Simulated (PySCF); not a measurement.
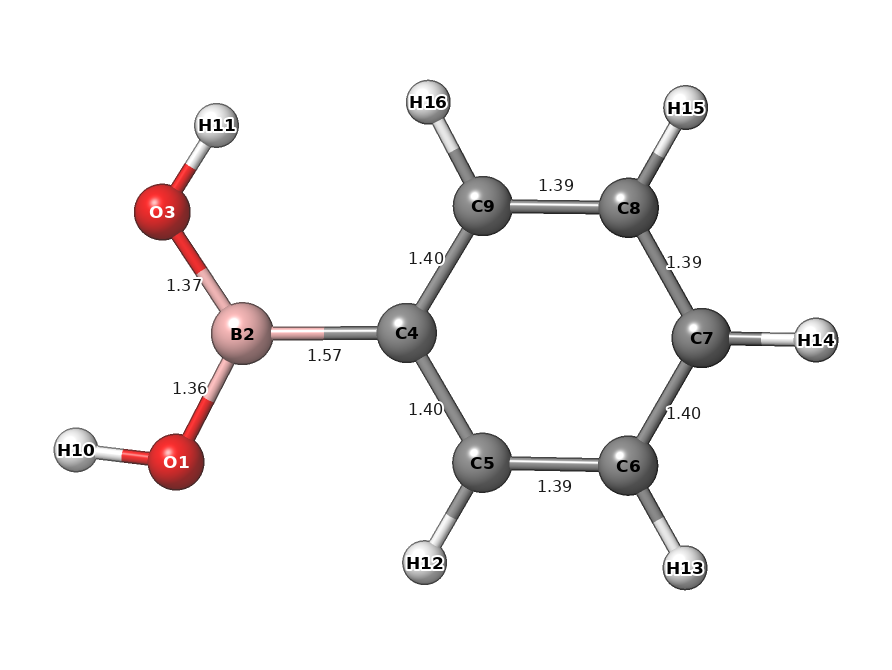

The numbers beside the sticks are distances in Å. Sticks don't show bond order. The computed structure is the end point of a PBE0-D3(BJ)/def2-SVP optimisation. No frequency run is at hand to confirm it as a minimum.

> Which of the marked bonds are single, double, triple or aromatic?

O1–B2 single; B2–O3 single; B2–C4 single; C4–C5 aromatic; C4–C9 aromatic; C5–C6 aromatic; C6–C7 aromatic; C7–C8 aromatic; C8–C9 aromatic.

> Give the structure as SMILES.

OB(O)c1ccccc1

Timing: the PBE0-D3(BJ)/def2-SVP geometry optimisation behind this (16 atoms in its input) took 88 s on one thread (processor not recorded).
